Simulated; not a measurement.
# 54SiO₂–34B₂O₃–6CaO–6Na₂O (mol %) glass: pair distribution functions

A 54SiO₂–34B₂O₃–6CaO–6Na₂O (mol %) glass at 2.40 g/cm³. 127 atoms were melted at 3000 K with Guillot and Sator's pair potential (2007) with the boron terms of Wang and co-workers (2018) and cooled to 300 K at 50 K/ps, and the energy was minimised. g(r) compares the number of pairs at each distance with that of a uniform spread of atoms; distances are smeared by 0.07 Å. Other pairs aren't drawn.

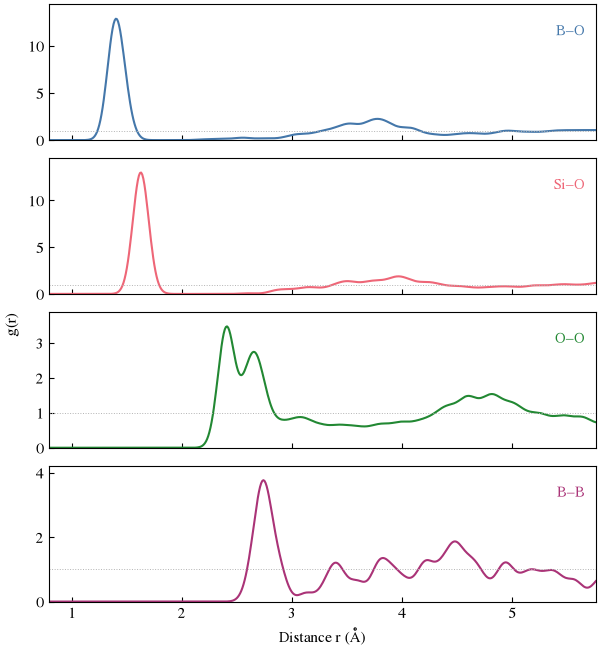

The B–O bonds average 1.42 Å, with a spread of 0.04 Å, and no B–O pair lies between 1.51 and 2.21 Å, so neighbours can be counted without a choice of cutoff: 3.25 for each B atom on average. The Si–O bonds average 1.63 Å, with a spread of 0.02 Å, and no Si–O pair lies between 1.73 and 2.60 Å, so neighbours can be counted without a choice of cutoff: every Si atom has four. The curves end at 5.8 Å, half the width of the periodic box.

Values given without a source come from calculations.

Run time: 19 s on 4 threads of Arm Neoverse V1, shared host (SCF, LDA, Na4Ca2Si19B24O78, 127 atoms, k-mesh 1×1×1, cutoff 420 eV).
